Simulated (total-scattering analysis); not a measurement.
# Zinc-blende InP: G(r) peak by peak

Zinc-blende InP at 200 K, in a periodic box of 64 atoms; ab initio molecular dynamics, DFT, PBEsol, plane waves, PAW, Langevin thermostat, no spin, fixed volume, run in the unnamed code. The density is 4.71 g/cm³. All curves are averages over 1.3 ps.

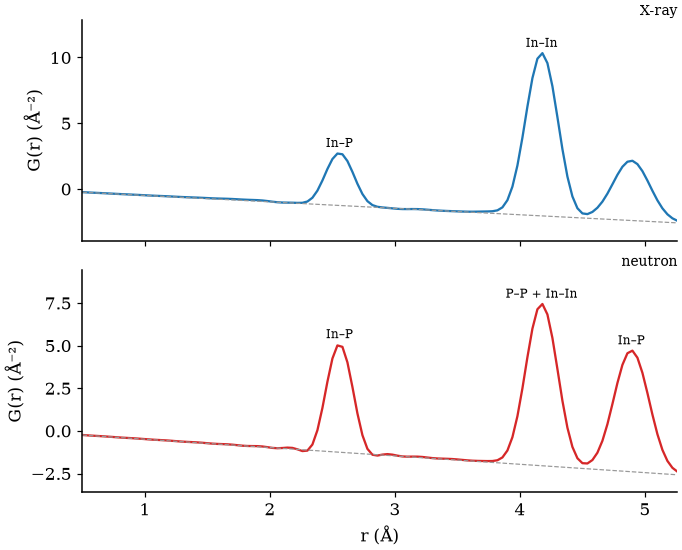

In the X-ray curve the peak at 2.56 Å comes mainly from In–P pairs and that at 4.17 Å from In–In pairs. In the neutron curve the peak at 2.56 Å comes mainly from In–P pairs, that at 4.17 Å from P–P and In–In pairs together and that at 4.89 Å from In–P pairs. X-rays bring out In–In (59 % of their weight at Q = 0, 20 % for neutrons), neutrons P–P (31 % against 5 %). At small r no two atoms meet, and G(r) follows −4πρ₀r (dashed) with ρ₀ = 0.0389 atoms per Å³. Measured curves are checked by that slope. The curves include the broadening of a measurement up to Q = 25 Å⁻¹ with a Lorch window.

Unless a measurement is named, the values are calculated.

The run (unnamed code, dynamics of 591 steps, PBEsol, InP, 64 atoms, k-mesh 1×1×1, cutoff 420 eV) took 1.7 h on 4 threads of Arm Neoverse V1, shared host.
